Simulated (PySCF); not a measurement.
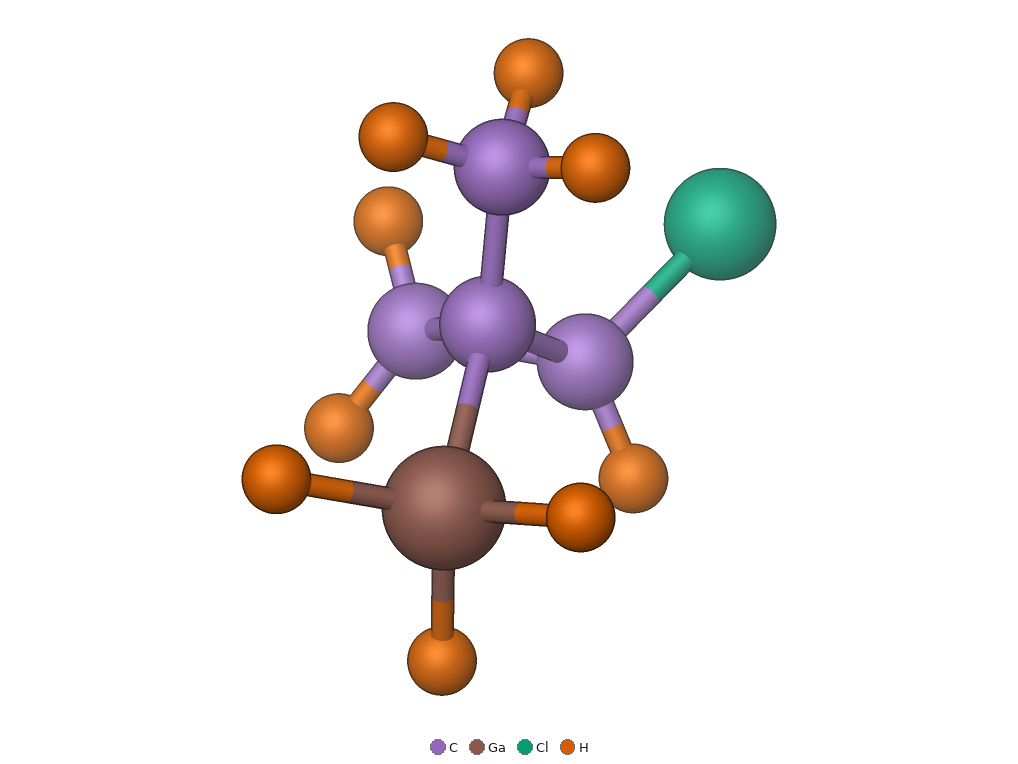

Charge −1, singlet. The geometry was computed by an optimisation with PBE0-D3(BJ)/def2-SVP. No frequency run is at hand to confirm it as a minimum. Level of theory: PBE0/aug-cc-pVDZ, gas phase (PySCF 2.14.0).

What does the calculation give?

The species is C4H9ClGa(-) (`C[C@@]1([GaH3-])C[C@H]1Cl`).
- HOMO energy (Kohn–Sham orbital): −2.44 eV
- mean static polarisability: 117.5 bohr³

Time and hardware: the TDDFT PBE0/aug-cc-pVDZ run behind this (15 atoms in its input) needed 58 s of wall time on one thread (processor not recorded).
